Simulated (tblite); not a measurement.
# C7H15OP: frequency calculation

- system: C7H15OP, SMILES CCCCP1(=O)CCC1
- method: GFN2-xTB harmonic vibrations, gas phase (tblite 0.8.0)

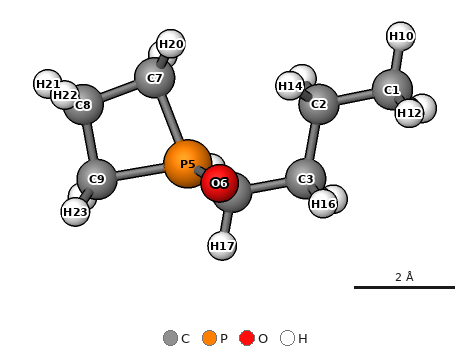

Fig. 1: The structure (ball-and-stick view, seen at a tilt; atoms are numbered from 1 in the order of the input).

The input
```
{"job": {"kind": "ir", "xc": "GFN2-xTB", "basis": "xTB"}, "charge": 0, "multiplicity": 1}
C      3.371916     0.393242     0.133068
C      1.908497     0.033171    -0.084058
C      1.466781    -1.122284     0.806411
C     -0.014461    -1.413108     0.625145
P     -0.991923     0.063026     1.139944
O     -0.562196     0.659102     2.408404
C     -1.405692     1.198933    -0.273715
C     -2.908417     0.945566    -0.035620
C     -2.803860    -0.276335     0.901545
H      3.665172     1.216746    -0.513709
H      4.011010    -0.460230    -0.084270
H      3.536519     0.691712     1.165433
H      1.745900    -0.227324    -1.133670
H      1.282204     0.900237     0.152079
H      2.057113    -2.016018     0.587585
H      1.637705    -0.847927     1.849930
H     -0.332821    -2.228718     1.281439
H     -0.254217    -1.678450    -0.404690
H     -1.065675     0.846583    -1.245271
H     -1.090937     2.231941    -0.137072
H     -3.468639     0.749346    -0.949272
H     -3.370261     1.789208     0.474927
H     -3.408039    -0.212628     1.804261
H     -3.017414    -1.216026     0.395787
```

The first line tells a small driver script what to run in tblite; the rest is the geometry in Å.

Hardware: 1 CPU thread, shared host.

Run as:
```bash
OMP_NUM_THREADS=1 python <driver script> task.json out
```

Log
```
mode    cm-1     km/mol
  1      26.2      0.75
  2      55.6      2.64
  3      88.3      0.03
  4     100.4      0.41
  5     160.5      1.94
  6     179.3      1.21
  7     227.5      0.71
  8     246.3      2.34
  9     275.9      3.99
 10     308.9     10.62
 11     322.9     16.86
 12     457.2      1.45
 13     548.0     28.93
 14     674.1     11.85
 15     692.7     49.50
 16     710.7     13.56
 17     738.6     49.43
 18     775.1     53.10
 19     807.4     22.36
 20     823.4     47.69
 21     887.8     31.78
 22     908.9     13.74
 23     925.2     12.34
 24     986.0      0.07
 25     995.0      4.48
 26    1026.0      1.14
 27    1039.1      0.75
 28    1043.4      0.14
 29    1089.9      3.77
 30    1119.9      7.01
 31    1141.9      0.32
 32    1165.9      1.44
 33    1176.4      2.06
 34    1190.3      7.65
 35    1209.8      0.17
 36    1219.5      1.27
 37    1259.4     10.57
 38    1275.7      0.94
 39    1277.7     63.32
 40    1279.3    202.16
 41    1300.8     10.90
 42    1365.8      0.68
 43    1415.0      1.33
 44    1423.4      2.40
 45    1430.6      1.67
 46    1432.8      2.15
 47    1477.9      1.11
 48    1482.3      0.68
 49    1485.1      0.36
 50    1501.6      2.63
 51    1504.0      2.71
 52    2935.7     20.60
 53    2939.1     23.82
 54    2958.9     40.97
 55    2960.7     69.36
 56    2975.1      8.10
 57    2984.1     43.98
 58    2985.5      4.89
 59    2997.1      0.91
 60    2999.8     18.03
 61    3004.4     34.86
 62    3004.8     37.93
 63    3013.9     52.68
 64    3029.4     50.29
 65    3038.1     41.97
 66    3044.3     28.09
```

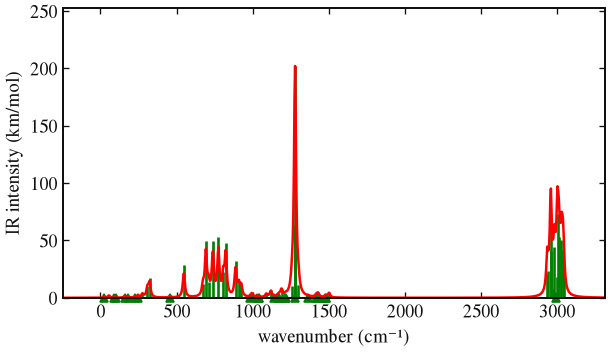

Fig. 2: Harmonic infrared spectrum, unscaled: sticks (degenerate modes added up, dark ones marked on the axis) with a Lorentzian envelope of 16 cm⁻¹ full width, scaled to the tallest stick. 66 modes from 26 to 3044 cm⁻¹, none imaginary. The strongest line is at 1279 cm⁻¹ (202 km/mol).

Results in brief

```csv
quantity,value
outcome,converged
total energy,−796.3679 eV
zero-point energy,130.2710 kcal/mol
peak memory,0.18 GiB
```
